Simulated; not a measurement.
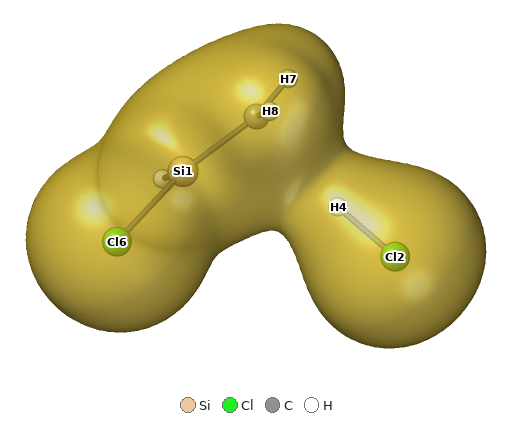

Figure. CH₃ClSi···HCl. Isosurface of the total electron density at 0.05 e/Å³ (yellow), seen across its widest extent.

The product side of a reaction path; geometry: PBE0-D4/def2-TZVP.

Method: RKS PBE0-D4/def2-TZVPP.

The calculation's input:

```
crystal:
  periodic: [false, false, false]
  atoms:
    - {symbol: Si, position_ang: [-0.552368, 0.987500, 0.457623]}
    - {symbol: Cl, position_ang: [-0.423122, -2.634590, -1.119745]}
    - {symbol: C, position_ang: [0.913072, 0.323725, -0.073637]}
    - {symbol: H, position_ang: [-0.011466, -1.466496, -0.691815]}
    - {symbol: H, position_ang: [-1.490017, 1.747730, -0.383993]}
    - {symbol: Cl, position_ang: [-1.294316, 0.713082, 2.315941]}
    - {symbol: H, position_ang: [1.263165, 0.543997, -1.076828]}
    - {symbol: H, position_ang: [1.595152, -0.214949, 0.572453]}
basis:
  gaussian: {orbitals: def2-TZVPP}
hamiltonian: {xc: pbe0, dispersion: d4}
output: {orbitals: {seedname: orbitals}}
```

Command:

```sh
dft run in.yaml --threads 4 --pin off --events-out ev --progress --plain --max-ram 9574MiB
```

Q: Which contacts does the surface bridge?

A: At this value the surface is in one piece. It bridges the sampled C···H (2.11 Å), C–Si (1.69 Å), Si–Cl (2.02 Å) and C–H (1.08 Å) contacts, where the density stays above the isovalue. On the grid the lowest density along these lines, outside the cores, is 0.18 e/Å³ (C···H, 2.11 Å), 1.1 e/Å³ (C–Si, 1.69 Å), 0.71 e/Å³ (Si–Cl, 2.02 Å) and 1.9 e/Å³ (C–H, 1.08 Å).

The PBE0-D4/def2-TZVPP run behind this (8 atoms in its input) took 3.2 s on 4 threads of Intel Xeon Platinum 8375C. The host was shared, so the time is rough. The program was a development build.
